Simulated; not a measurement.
# (CH2)4 chain with direct metal-carbon ends, between Au (111) faces with adatoms

Aim: how well does this molecule conduct, and through which levels?

Calculated with an electronic-structure code; DFT PBE, plane waves, PAW; relaxation of a junction, electrodes held but for their tips, in the first sound run; inputs show where later runs differ.

## 1. Starting point

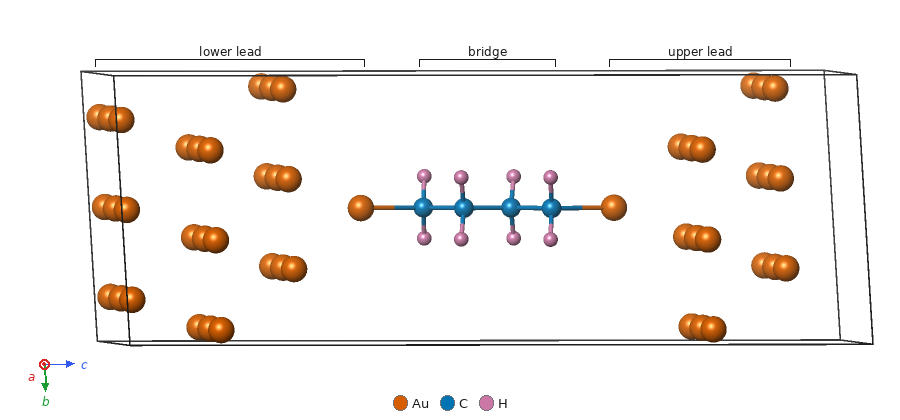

Start, viewed from the side, with the c axis across the page; gold orange, carbon blue, hydrogen pink.

The cell holds 59 atoms: 47 Au, 4 C and 8 H. Cell: a = 8.825 Å, b = 8.825 Å, c = 21.343 Å, α = 90.0°, β = 90.0°, γ = 60.0°. Electrodes: Au (111) 3x3 face with an adatom; the apex atoms were set 7.269 Å apart; the free molecule is CCCC. Regions: lower lead, 28 atoms (28 Au); bridge, 12 atoms (4 C and 8 H); upper lead, 19 atoms (19 Au). The structure is stacked along c, and the current runs across the ab planes.

## 2. Relaxing the junction

The bridge and the electrodes' tips relax, while 45 atoms stay at the lead's spacing, so that the ends still repeat as a lead.

The input, input.yaml:

```yaml
crystal:
  lattice:
    - [8.8246926292, 0.0, 0.0]
    - [4.4123463146, 7.6424079975, 0.0]
    - [0.0, 0.0, 21.3432554755]
  atoms:
    - { symbol: Au, position: [0.833333333, 0.833333333, 0.0] }
    - { symbol: Au, position: [0.833333333, 0.166666667, 0.0] }
    - { symbol: Au, position: [0.833333333, 0.5, 0.0] }
    - { symbol: Au, position: [0.166666667, 0.833333333, 0.0] }
    - { symbol: Au, position: [0.166666667, 0.166666667, 0.0] }
    - { symbol: Au, position: [0.166666667, 0.5, 0.0] }
    - { symbol: Au, position: [0.5, 0.833333333, 0.0] }
    - { symbol: Au, position: [0.5, 0.166666667, 0.0] }
    - { symbol: Au, position: [0.5, 0.5, 0.0] }
    - { symbol: Au, position: [0.944444444, 0.944444444, 0.112530964] }
    - { symbol: Au, position: [0.944444444, 0.277777778, 0.112530964] }
    - { symbol: Au, position: [0.944444444, 0.611111111, 0.112530964] }
    - { symbol: Au, position: [0.277777778, 0.944444444, 0.112530964] }
    - { symbol: Au, position: [0.277777778, 0.277777778, 0.112530964] }
    - { symbol: Au, position: [0.277777778, 0.611111111, 0.112530964] }
    - { symbol: Au, position: [0.611111111, 0.944444444, 0.112530964] }
    - { symbol: Au, position: [0.611111111, 0.277777778, 0.112530964] }
    - { symbol: Au, position: [0.611111111, 0.611111111, 0.112530964] }
    - { symbol: Au, position: [0.055555556, 0.055555556, 0.225061929] }
    - { symbol: Au, position: [0.055555556, 0.388888889, 0.225061929] }
    - { symbol: Au, position: [0.055555556, 0.722222222, 0.225061929] }
    - { symbol: Au, position: [0.388888889, 0.055555556, 0.225061929] }
    - { symbol: Au, position: [0.388888889, 0.388888889, 0.225061929] }
    - { symbol: Au, position: [0.388888889, 0.722222222, 0.225061929] }
    - { symbol: Au, position: [0.722222222, 0.055555556, 0.225061929] }
    - { symbol: Au, position: [0.722222222, 0.388888889, 0.225061929] }
    - { symbol: Au, position: [0.722222222, 0.722222222, 0.225061929] }
    - { symbol: Au, position: [0.5, 0.5, 0.329715725] }
    - { symbol: C, position: [0.40797694, 0.49999997, 0.417692918] }
    - { symbol: C, position: [0.532636239, 0.499999839, 0.466861343] }
    - { symbol: C, position: [0.467363687, 0.499999781, 0.533138644] }
    - { symbol: C, position: [0.592022931, 0.499999906, 0.582307048] }
    - { symbol: H, position: [0.394210184, 0.383889426, 0.422192009] }
    - { symbol: H, position: [0.278099554, 0.616110381, 0.422192114] }
    - { symbol: H, position: [0.662255912, 0.384543266, 0.460116791] }
    - { symbol: H, position: [0.546799572, 0.615456289, 0.460116813] }
    - { symbol: H, position: [0.453200577, 0.384543188, 0.539883179] }
    - { symbol: H, position: [0.337743923, 0.615456241, 0.539883189] }
    - { symbol: H, position: [0.721900332, 0.383889564, 0.577807884] }
    - { symbol: H, position: [0.60578979, 0.616110364, 0.577807842] }
    - { symbol: Au, position: [0.5, 0.5, 0.670284275] }
    - { symbol: Au, position: [0.277777778, 0.277777778, 0.774938071] }
    - { symbol: Au, position: [0.277777778, 0.611111111, 0.774938071] }
    - { symbol: Au, position: [0.277777778, 0.944444444, 0.774938071] }
    - { symbol: Au, position: [0.611111111, 0.277777778, 0.774938071] }
    - { symbol: Au, position: [0.611111111, 0.611111111, 0.774938071] }
    - { symbol: Au, position: [0.611111111, 0.944444444, 0.774938071] }
    - { symbol: Au, position: [0.944444444, 0.277777778, 0.774938071] }
    - { symbol: Au, position: [0.944444444, 0.611111111, 0.774938071] }
    - { symbol: Au, position: [0.944444444, 0.944444444, 0.774938071] }
    - { symbol: Au, position: [0.388888889, 0.388888889, 0.887469036] }
    - { symbol: Au, position: [0.388888889, 0.722222222, 0.887469036] }
    - { symbol: Au, position: [0.388888889, 0.055555556, 0.887469036] }
    - { symbol: Au, position: [0.722222222, 0.388888889, 0.887469036] }
    - { symbol: Au, position: [0.722222222, 0.722222222, 0.887469036] }
    - { symbol: Au, position: [0.722222222, 0.055555556, 0.887469036] }
    - { symbol: Au, position: [0.055555556, 0.388888889, 0.887469036] }
    - { symbol: Au, position: [0.055555556, 0.722222222, 0.887469036] }
    - { symbol: Au, position: [0.055555556, 0.055555556, 0.887469036] }
kpoints:
  mp_grid: { grid: [2, 2, 1] }
scf:
  occupations: { method: fermi_dirac, width: 0.1 }
hamiltonian:
  xc: pbe
relax:
  constraints:
    - { sites: [0, 1, 2, 3, 4, 5, 6, 7, 8, 9, 10, 11, 12, 13, 14, 15, 16, 17, 18, 19, 20, 21, 22, 23, 24, 25, 26, 41, 42, 43, 44, 45, 46, 47, 48, 49, 50, 51, 52, 53, 54, 55, 56, 57, 58] }
  f_tol: 0.05
  max_steps: 35
```

Launch:

```bash
$ dft run input.yaml --threads 16 --pin off --max-ram 32768MiB --backend cpu --events-out ev --progress --plain --runs-dir out
```

Numbers of over 12 decimals in the logs are rounded to 6 here.

The log of the run:

```text
Warning: the atoms were moved onto the symmetric positions of the space group found under crystal.symmetry.tolerance 1.0e-5 (fractional; no operation is sought that the atoms, as they stand in a round, miss by more than twice it, and no atom is moved by as much as it), and the run uses the moved positions. Before a round's move an operation carried an atom to 4.65e-6 Å from where it should land, the largest such dist [...]
Engine: dft, aarch64-unknown-linux-gnu
Pseudopotentials: kind: paw
Pseudopotential: Au, paw, valence charge 19, recommended cutoff 420 eV (normal), Au.paw
Pseudopotential: C, paw, valence charge 4, recommended cutoff 420 eV (normal), C.paw
Pseudopotential: H, paw, valence charge 1, recommended cutoff 420 eV (normal), H.paw
Functional definition: PBE
  parameter kappa = 0.804
  parameter beta = 0.066725
  exchange = pbe_x(kappa = kappa, mu = beta*pi^2/3)
  correlation = pbe_c(beta = beta)
Crystal: 59 atoms, lattice volume = 1439.430 Å³
Basis set: ecut = 420 eV, 28097 PW (Γ), exchange–correlation on 120×120×288 points (8 copies of the dense FFT grid, shifted against one another)
Bands: 551, of which v1, the nominal top of the filled ones, is band 459 counted from 1 (458 counted from 0)
Symmetry: 2 space group operations
Space group: P-1 (ITA 2), of the structure as read, at distance tolerance 1.1e-4 Å
k-points: 4
Non-local potential: Au, projectors of the file, l = 0: 3, l = 1: 2, l = 2: 2, l = 3: 1
Non-local potential: C, projectors of the file, l = 0: 2, l = 1: 2, l = 2: 1
Non-local potential: H, projectors of the file, l = 0: 2, l = 1: 1
PAW form: soft (Blöchl's): semilocal exchange-correlation on the pseudo side does not see the compensation charge
PAW one-centre angular grid: Au, 590 points (default); XC on 64 Gauss nodes
PAW one-centre angular grid: C, 110 points (default); XC on 64 Gauss nodes
PAW one-centre angular grid: H, 110 points (default); XC on 64 Gauss nodes
Initial density: superposition of atomic densities (neutral atoms: chi_scale 0, normalization atom), corrected by the library's trained network
Initial wavefunctions: pseudopotential atomic-orbital guess
Functional: x = pbe(κ = 0.804, μ = 0.219515), c = pbe(β = 0.066725)
SCF iter   1: F=—  HF=-619141.893571 eV  |F-HF|=—  |Δ(HF+E_count)|=         —  Δρ=3.53e-3  dr2=1.97e0  ethr=1.77e-3  ⟨swp⟩=6.0  Hψ=8301  notcnv=0  defer=113
preconditioner: auto → LDOS  [metal: Δε(μ)=0.024 eV  Ē_g=8.950 eV  σ=0.100 eV  W_gap=0.06  n_scr=412 (ndim 8)  ℏωp=22.8 eV  f_vac=0.332  D(μ)=33.75/eV (n_scr^D=210)  β→1.0]
SCF iter   2: F=—  HF=-619141.828465 eV  |F-HF|=—  |Δ(HF+E_count)|=   6.51e-2  Δρ=2.84e-3  dr2=1.91e-1  ethr=2.14e-4  ⟨swp⟩=2.0  Hψ=3690  notcnv=0  defer=260
SCF iter   3: F=—  HF=-619141.797318 eV  |F-HF|=—  |Δ(HF+E_count)|=   3.11e-2  Δρ=1.14e-3  dr2=8.16e-2  ethr=2.08e-5  ⟨swp⟩=2.0  Hψ=3113  notcnv=0  defer=260
SCF iter   4: F=—  HF=-619141.787865 eV  |F-HF|=—  |Δ(HF+E_count)|=   9.45e-3  Δρ=3.97e-4  dr2=1.76e-2  ethr=8.89e-6  ⟨swp⟩=2.0  Hψ=2965  notcnv=0  defer=253
SCF iter   5: F=—  HF=-619141.789207 eV  |F-HF|=—  |Δ(HF+E_count)|=   1.34e-3  Δρ=1.04e-4  dr2=1.29e-3  ethr=1.92e-6  ⟨swp⟩=2.0  Hψ=3012  notcnv=0  defer=253
SCF iter   6: F=—  HF=-619141.789073 eV  |F-HF|=—  |Δ(HF+E_count)|=   1.34e-4  Δρ=3.57e-5  dr2=9.69e-5  ethr=1.41e-7  ⟨swp⟩=2.0  Hψ=2980  notcnv=0  defer=253
SCF iter   7: F=-619141.789055 eV  HF=-619141.789063 eV  |F-HF|=8.33e-6  |Δ(HF+E_count)|=   1.02e-5  Δρ=1.33e-5  dr2=9.62e-6  ethr=6.82e-9  ⟨swp⟩=4.0  Hψ=5677  notcnv=0
SCF 1 converged in 7 iterations: F = -619141.789055 eV  dr2 = 9.62e-6
  greatest PAW one-centre occupation: 1.000 electrons in one spin orbital (limit 2), on the Au atom at site 4 (counted from 0), in its partial waves of l = 0
relax step   1: F+E_penalty+E_count = -619141.78905479 eV  Δ(F+E_penalty+E_count) = +0.000e0 eV  max|allowed force component| = 7.966e-1 eV/Å  Δτ_max = 0.0000 Å  (7 SCF iters, dr2 threshold 6.25e-5 eV, accepted)
Initial density: handed on by an earlier stage of this run
Initial wavefunctions: those handed on with the density
iter 1 solved again at ethr=1.04e-5 eV; its pass at ethr=3.10e-3 eV (dr2=9.57e-2 eV) is discarded
SCF iter   1: F=—  HF=-619141.864231 eV  |F-HF|=—  |Δ(HF+E_count)|=         —  Δρ=3.35e-3  dr2=8.83e-2  ethr=1.04e-5  ⟨swp⟩=2.0  Hψ=7397  notcnv=0  defer=267
preconditioner: auto → LDOS  [metal: Δε(μ)=0.095 eV  Ē_g=9.039 eV  σ=0.100 eV  W_gap=0.23  n_scr=412 (ndim 8)  ℏωp=22.8 eV  f_vac=0.333  D(μ)=30.67/eV (n_scr^D=186)  β→1.0]
SCF iter   2: F=—  HF=-619141.854898 eV  |F-HF|=—  |Δ(HF+E_count)|=   9.33e-3  Δρ=1.28e-3  dr2=3.35e-2  ethr=9.63e-6  ⟨swp⟩=3.0  Hψ=4018  notcnv=0  defer=267
SCF iter   3: F=—  HF=-619141.847355 eV  |F-HF|=—  |Δ(HF+E_count)|=   7.54e-3  Δρ=3.67e-4  dr2=3.28e-3  ethr=3.65e-6  ⟨swp⟩=3.0  Hψ=3963  notcnv=0  defer=267
SCF iter   4: F=—  HF=-619141.846487 eV  |F-HF|=—  |Δ(HF+E_count)|=   8.68e-4  Δρ=7.16e-5  dr2=1.08e-4  ethr=3.57e-7  ⟨swp⟩=2.0  Hψ=3281  notcnv=0  defer=267
SCF iter   5: F=-619141.846465 eV  HF=-619141.846472 eV  |F-HF|=7.04e-6  |Δ(HF+E_count)|=   1.50e-5  Δρ=1.92e-5  dr2=9.96e-6  ethr=4.33e-9  ⟨swp⟩=2.8  Hψ=8494  notcnv=0
SCF 2 converged in 5 iterations: F = -619141.846465 eV  dr2 = 9.96e-6
relax step   2: F+E_penalty+E_count = -619141.84646512 eV  Δ(F+E_penalty+E_count) = -5.741e-2 eV  max|allowed force component| = 5.680e-1 eV/Å  Δτ_max = 0.0767 Å  (5 SCF iters, dr2 threshold 3.97e-5 eV, accepted)
SCF iter   1: F=—  HF=-619141.858958 eV  |F-HF|=—  |Δ(HF+E_count)|=         —  Δρ=1.24e-3  dr2=2.32e-2  ethr=8.95e-6  ⟨swp⟩=4.5  Hψ=4854  notcnv=0  defer=266
preconditioner: auto → LDOS  [metal: Δε(μ)=0.100 eV  Ē_g=9.030 eV  σ=0.100 eV  W_gap=0.23  n_scr=412 (ndim 8)  ℏωp=22.8 eV  f_vac=0.333  D(μ)=30.66/eV (n_scr^D=186)  β→1.0]
SCF iter   2: F=—  HF=-619141.856167 eV  |F-HF|=—  |Δ(HF+E_count)|=   2.79e-3  Δρ=5.10e-4  dr2=6.41e-3  ethr=2.53e-6  ⟨swp⟩=3.0  Hψ=3645  notcnv=0  defer=266
SCF iter   3: F=—  HF=-619141.857478 eV  |F-HF|=—  |Δ(HF+E_count)|=   1.31e-3  Δρ=1.19e-4  dr2=2.72e-4  ethr=7.00e-7  ⟨swp⟩=3.0  Hψ=3262  notcnv=0  defer=266
SCF iter   4: F=-619141.857397 eV  HF=-619141.857402 eV  |F-HF|=5.55e-6  |Δ(HF+E_count)|=   7.57e-5  Δρ=2.60e-5  dr2=9.20e-6  ethr=2.20e-9  ⟨swp⟩=3.0  Hψ=8179  notcnv=0
SCF 3 converged in 4 iterations: F = -619141.857397 eV  dr2 = 9.20e-6
relax step   3: F+E_penalty+E_count = -619141.85739651 eV  Δ(F+E_penalty+E_count) = -1.093e-2 eV  max|allowed force component| = 3.414e-1 eV/Å  Δτ_max = 0.0201 Å  (4 SCF iters, dr2 threshold 2.02e-5 eV, accepted)
[...]
E sigma→0 (E₀):  -619141.372345 eV
Entropy (-TS):   -0.976769 eV (-16.555 meV/atom)
Fermi energy:    9.647743 eV
--- Per-component energies (eV) ---
  E_band       = -19152.925717
  E_kinetic    = 28857.812241
  E_local      = -677005.515316  (includes V_loc(G=0)·N_el)
  E_nonlocal   = 3616.781422
  E_hartree    = 327818.767025
  E_xc         = -10949.553106
  E_vxc        = -13222.558200  (∫ρ·V_xc dr)
  E_paw        = -456622.092120  (= ΣΔE_a)
  E_vpaw       = -17037.035339  (= ΣTr[D̂ρ^β])
  E_aug_tail   = 0.054527  (compensation charges beyond the density's cutoff)
  E_ewald      = 165142.861368
  E_smearing   = -0.976769  (= −TS)
  E_closure    = -0.000000  (closes the sum)
  Σ components = -619141.860730   (vs F -619141.860730, Δ=0.00e0)
--- Forces (eV/Å), atoms counted from 1 ---
  atom   1  Au    -0.01811823     0.00344569    -0.00816230
  atom   2  Au    -0.01130434     0.01273200     0.00422887
  atom   3  Au    -0.00324485     0.00324958     0.01093243
  atom   4  Au     0.01130434    -0.01273200    -0.00422887
  atom   5  Au     0.01811823    -0.00344569     0.00816230
  atom   6  Au     0.00324485    -0.00324958    -0.01093243
  atom   7  Au     0.00612399     0.01082599     0.00646088
  atom   8  Au    -0.00612399    -0.01082599    -0.00646088
  atom   9  Au     0.00000000     0.00000000     0.00000000
  atom  10  Au    -0.00395108     0.00017417    -0.26327714
  atom  11  Au    -0.04053463     0.01878435    -0.23350880
  atom  12  Au    -0.00390145     0.00860221    -0.25329184
  atom  13  Au    -0.00562008    -0.05451772    -0.20946717
  atom  14  Au     0.05785127     0.03527874    -0.18815633
  atom  15  Au     0.01631417    -0.00895493    -0.30006748
  atom  16  Au     0.01048858    -0.00846192    -0.23788308
  atom  17  Au     0.00148156     0.01722258    -0.29733388
  atom  18  Au    -0.01482229    -0.00962640    -0.29839206
  atom  19  Au     0.00767898    -0.00090915     0.10545898
  atom  20  Au    -0.00035288    -0.00704722     0.11037836
  atom  21  Au    -0.11398570     0.06776599     0.10622028
  atom  22  Au    -0.00690903     0.00013231     0.11395914
  atom  23  Au    -0.31372846    -0.20146347     0.04737126
  atom  24  Au     0.07419381     0.28019265     0.12975319
  atom  25  Au     0.00133180    -0.10853925     0.13608280
  atom  26  Au     0.23215656    -0.06640477     0.16585738
  atom  27  Au     0.05804521     0.03214152     0.15688304
  atom  28  Au     0.00130854     0.00065968    -0.00152914
  atom  29  C     -0.00162808     0.00012068     0.00246107
  atom  30  C     -0.00162647     0.00042612     0.00010539
  atom  31  C      0.00162647    -0.00042612    -0.00010539
  atom  32  C      0.00162808    -0.00012068    -0.00246107
  atom  33  H     -0.00070759    -0.00528095    -0.00182674
  atom  34  H     -0.00084355     0.00473391    -0.00235361
  atom  35  H      0.00153148     0.00442327    -0.00377241
  atom  36  H      0.00112858    -0.00467985    -0.00341800
  atom  37  H     -0.00112858     0.00467985     0.00341800
  atom  38  H     -0.00153148    -0.00442327     0.00377241
  atom  39  H      0.00084355    -0.00473391     0.00235361
  atom  40  H      0.00070759     0.00528095     0.00182674
[...]
atom  48  Au     0.11398570    -0.06776599    -0.10622028
  atom  49  Au     0.00035288     0.00704722    -0.11037836
  atom  50  Au    -0.00767898     0.00090915    -0.10545898
  atom  51  Au     0.01482229     0.00962640     0.29839206
  atom  52  Au    -0.00148156    -0.01722258     0.29733388
  atom  53  Au    -0.01048858     0.00846192     0.23788308
  atom  54  Au    -0.01631417     0.00895493     0.30006748
  atom  55  Au    -0.05785127    -0.03527874     0.18815633
  atom  56  Au     0.00562008     0.05451772     0.20946717
  atom  57  Au     0.00390145    -0.00860221     0.25329184
  atom  58  Au     0.04053463    -0.01878435     0.23350880
  atom  59  Au     0.00395108    -0.00017417     0.26327714
  max |Σ_I F_I| component: 4.44e-16 eV/Å
--- Relaxed structure (5 steps of the walk, 5 accepted, 0 SCFs on fresh bases) ---
  F+E_penalty+E_count = -619141.86072959 eV   max|allowed force component| = 5.281e-3 eV/Å
  atoms:
    - { symbol: Au, position: [0.833333333, 0.833333, -4.821943501759468e-18] }
    - { symbol: Au, position: [0.833333, 0.166667, -4.821943501759468e-18] }
    - { symbol: Au, position: [0.833333, 0.500000, -4.821943501759468e-18] }
    - { symbol: Au, position: [0.166667, 0.833333, -4.821943501759468e-18] }
    - { symbol: Au, position: [0.166666667, 0.166667, -4.821943501759468e-18] }
    - { symbol: Au, position: [0.166667, 0.500000, -4.821943501759468e-18] }
    - { symbol: Au, position: [0.500000, 0.833333, -4.821943501759468e-18] }
    - { symbol: Au, position: [0.5, 0.166667, -4.821943501759468e-18] }
    - { symbol: Au, position: [0.500000, 0.500000, -4.821943501759468e-18] }
    - { symbol: Au, position: [0.944444444, 0.944444, 0.112531] }
    - { symbol: Au, position: [0.944444, 0.277777778, 0.112531] }
    - { symbol: Au, position: [0.944444, 0.611111, 0.112531] }
    - { symbol: Au, position: [0.277778, 0.944444, 0.112531] }
    - { symbol: Au, position: [0.277778, 0.277777778, 0.112531] }
    - { symbol: Au, position: [0.277778, 0.611111, 0.112531] }
    - { symbol: Au, position: [0.611111, 0.944444, 0.112531] }
    - { symbol: Au, position: [0.611111, 0.277777778, 0.112531] }
    - { symbol: Au, position: [0.611111111, 0.611111, 0.112531] }
    - { symbol: Au, position: [0.055556, 0.055556, 0.225061929] }
    - { symbol: Au, position: [0.055556, 0.388889, 0.225061929] }
    - { symbol: Au, position: [0.055556, 0.722222222, 0.225061929] }
    - { symbol: Au, position: [0.388889, 0.055556, 0.225061929] }
    - { symbol: Au, position: [0.388889, 0.388889, 0.225061929] }
    - { symbol: Au, position: [0.388889, 0.722222222, 0.225061929] }
    - { symbol: Au, position: [0.722222, 0.055556, 0.225061929] }
    - { symbol: Au, position: [0.722222, 0.388889, 0.225061929] }
    - { symbol: Au, position: [0.722222, 0.722222222, 0.225061929] }
    - { symbol: Au, position: [0.497288, 0.497374, 0.327507] }
    - { symbol: C, position: [0.409694, 0.498744, 0.417990] }
    - { symbol: C, position: [0.534478, 0.499903, 0.466151] }
    - { symbol: C, position: [0.465522, 0.500097, 0.533849] }
    - { symbol: C, position: [0.590306, 0.501256, 0.582010] }
    - { symbol: H, position: [0.396718, 0.381396, 0.421041] }
    - { symbol: H, position: [0.278947, 0.615629, 0.420576] }
    - { symbol: H, position: [0.665568, 0.384387, 0.461532] }
    - { symbol: H, position: [0.548699, 0.616162, 0.461259] }
    - { symbol: H, position: [0.451301, 0.383838, 0.538741] }
    - { symbol: H, position: [0.334432, 0.615613, 0.538468] }
    - { symbol: H, position: [0.721053, 0.384371, 0.579424] }
    - { symbol: H, position: [0.603282, 0.618604, 0.578959] }
    - { symbol: Au, position: [0.502712, 0.502626, 0.672493] }
    - { symbol: Au, position: [0.277778, 0.277777778, 0.774938] }
    - { symbol: Au, position: [0.277778, 0.611111, 0.774938] }
    - { symbol: Au, position: [0.277778, 0.944444, 0.774938] }
    - { symbol: Au, position: [0.611111, 0.277777778, 0.774938] }
    - { symbol: Au, position: [0.611111111, 0.611111, 0.774938] }
    - { symbol: Au, position: [0.611111, 0.944444, 0.774938] }
    - { symbol: Au, position: [0.944444, 0.277777778, 0.774938] }
    - { symbol: Au, position: [0.944444, 0.611111, 0.774938] }
    - { symbol: Au, position: [0.944444444, 0.944444, 0.774938] }
    - { symbol: Au, position: [0.388889, 0.388889, 0.887469] }
    - { symbol: Au, position: [0.388889, 0.722222222, 0.887469] }
    - { symbol: Au, position: [0.388889, 0.055556, 0.887469] }
    - { symbol: Au, position: [0.722222, 0.388889, 0.887469] }
    - { symbol: Au, position: [0.722222, 0.722222222, 0.887469] }
    - { symbol: Au, position: [0.722222, 0.055556, 0.887469] }
    - { symbol: Au, position: [0.055556, 0.388889, 0.887469] }
    - { symbol: Au, position: [0.055556, 0.722222222, 0.887469] }
    - { symbol: Au, position: [0.055556, 0.055556, 0.887469] }
[key lines of the parts left out:]
SCF converged after 5 iterations
Free energy (F): -619141.860730 eV
```

Run time: 2.1 min. Hardware: 16 threads of Arm Neoverse N1, shared host; peak memory 11 GiB; 32 min of CPU time.

(Continued in part 2 of 3.)

[Logs are printed without paths, hosts, clocks, repeated set-up lines and the standing remarks that a program may print on its own settings, such as how far it seeks lower states.]

[Hosts, paths, dates, database ids (printed as entryN), source tags and the programs' standing remarks are cut or masked in the printed files.]
